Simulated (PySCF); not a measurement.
## Excited-state calculation of C3H10O2Si

System: C3H10O2Si.
Method: TDDFT PBE0/def2-SVPD, vertical, gas phase, core orbitals frozen in the response (PySCF 2.14.0).

The geometry comes from this level: GFN2-xTB.

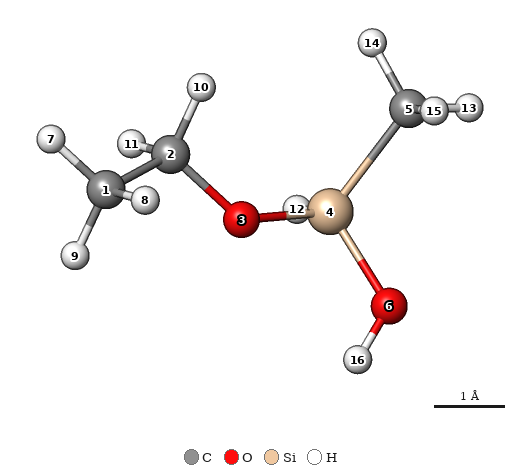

*The structure as given in the input (ball-and-stick view, seen at a tilt; atoms are numbered from 1 in the order of the input).*

Bond lengths as drawn: C–C 1.52 Å, C–H 1.08 to 1.10 Å, C–O 1.40 Å, C–Si 1.90 Å, H–O 0.95 Å, H–Si 1.47 Å and O–Si 1.62 to 1.63 Å.

Summary

| quantity | value |
| --- | --- |
| outcome | converged |
| total energy | −559.666243 hartree |
| HOMO | −7.88 eV |
| LUMO | 0.53 eV |
| dipole moment | 1.63 D |
| mean polarisability | 70.11 a.u. |
| lowest singlet excitation | 7.29 eV |
| hardware | 1 CPU thread, shared host |
| wall time | 24 s |
| peak memory | 0.86 GiB |

The input
```
{"job": {"kind": "uv", "xc": "PBE0", "basis": "def2-SVPD", "nstates": 6, "ntriplets": 2}, "charge": 0, "multiplicity": 1}
C      2.614314    -0.107029     0.057930
C      1.216350    -0.466857    -0.422758
O      0.330246     0.567214    -0.101977
Si    -1.281618     0.622230    -0.335922
C     -2.218537    -0.765651     0.553280
O     -1.728079     2.032648     0.328911
H      3.307901    -0.907967    -0.182688
H      2.607087     0.047913     1.133704
H      2.947100     0.810032    -0.421269
H      0.882724    -1.398551     0.050096
H      1.216760    -0.621484    -1.509008
H     -1.569694     0.619287    -1.774919
H     -3.290229    -0.663202     0.422261
H     -1.935169    -1.744140     0.174485
H     -2.018044    -0.752888     1.621753
H     -1.088712     2.737391     0.394711
```

The first line tells a small driver script what to run in PySCF; the rest is the geometry in Å.

Run as:
```bash
OMP_NUM_THREADS=1 python <driver script> task.json out
```

The program's output
```
coarse grid: 13256 points
cycle   1  E = -559.4192649421  dE =  5.429e-01  |g| = 9.077e-01  |ddm| = 5.161e+00
cycle   2  E = -559.2160335735  dE =  2.032e-01  |g| = 1.368e+00  |ddm| = 2.143e+00
cycle   3  E = -559.5788216989  dE = -3.628e-01  |g| = 1.088e-01  |ddm| = 1.289e+00
cycle   4  E = -559.5810638622  dE = -2.242e-03  |g| = 4.377e-02  |ddm| = 1.571e-01
cycle   5  E = -559.5815205226  dE = -4.567e-04  |g| = 9.725e-03  |ddm| = 5.600e-02
cycle   6  E = -559.5815356707  dE = -1.515e-05  |g| = 4.055e-03  |ddm| = 1.222e-02
cycle   7  E = -559.5815388351  dE = -3.164e-06  |g| = 4.573e-04  |ddm| = 4.474e-03
final grid: 121688 points
cycle   8  E = -559.6662207111  dE = -2.735e-05  |g| = 1.010e-02  |ddm| = 7.761e-02
cycle   9  E = -559.6662021963  dE =  1.851e-05  |g| = 1.403e-02  |ddm| = 2.296e-02
cycle  10  E = -559.6662423794  dE = -4.018e-05  |g| = 1.208e-03  |ddm| = 1.287e-02
cycle  11  E = -559.6662427016  dE = -3.221e-07  |g| = 1.422e-04  |ddm| = 1.385e-03
cycle  12  E = -559.6662427049  dE = -3.324e-09  |g| = 8.103e-05  |ddm| = 2.535e-04
cycle  13  E = -559.6662427061  dE = -1.172e-09  |g| = 2.356e-05  |ddm| = 9.352e-05
cycle  14  E = -559.6662427062  dE = -1.144e-10  |g| = 3.704e-06  |ddm| = 3.734e-05
```

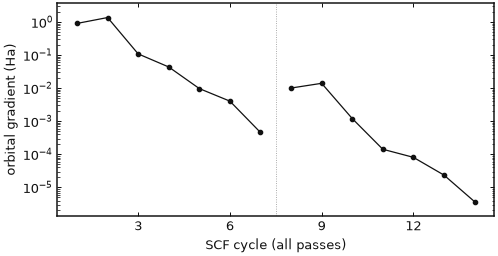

*Convergence of the self-consistent field: orbital gradient against the SCF cycle. The dotted line marks the change from a coarse to the final integration grid.*

The first 7 cycles use a coarse grid, the final grid takes over at cycle 8, and the field converges after 14 cycles in all.

```
converged SCF energy = -559.6662427062

Static polarisability (au): isotropic 70.108, principal 63.699 68.467 78.159

Singlet excitations
state   eV       nm        f      main configurations
  1   7.2912    170.0   0.00271   H->L 0.93
  2   7.4243    167.0   0.00643   H->L+1 0.87
  3   7.8710    157.5   0.05056   H->L+2 0.67, H-1->L 0.18
  4   7.9708    155.5   0.01019   H-1->L 0.58, H-1->L+1 0.14, H->L+2 0.11
  5   8.2061    151.1   0.00626   H->L+3 0.51, H-1->L+1 0.23, H->L+2 0.10
  6   8.2726    149.9   0.00776   H-2->L 0.81, H-2->L+1 0.10

Triplet excitations (Tamm-Dancoff, eV): 7.1228 7.1978
```

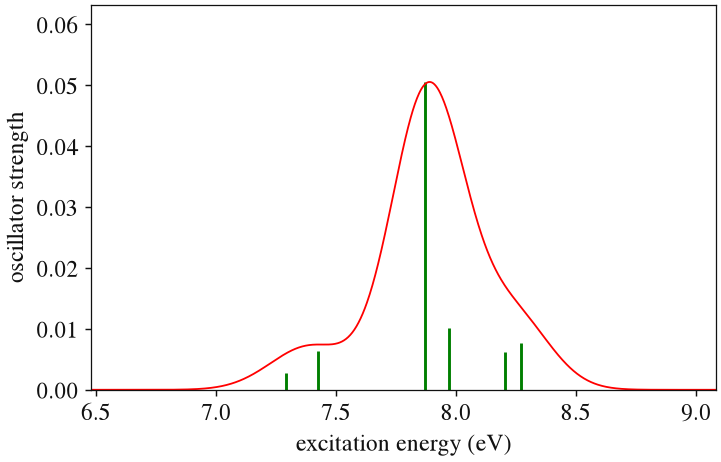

*Computed excitations as sticks (degenerate states added up, dark ones marked on the axis), with a Gaussian envelope of 0.35 eV full width at half maximum, scaled to the tallest.*

Of the 6 states the lowest lies at 7.29 eV (f = 0.003); the strongest line is at 7.87 eV, or 158 nm (f = 0.051).

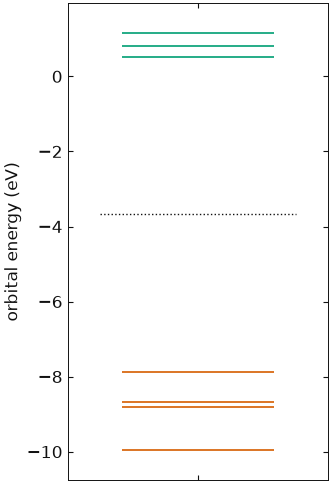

*Orbital energies near the frontier; the dotted line parts filled from empty levels, and levels within 0.02 eV of each other stand side by side.*

Highest filled −7.88 eV, lowest empty 0.53 eV, 8.41 eV apart.

Hardware: one thread of Arm Neoverse V2. The machine was shared with other jobs.
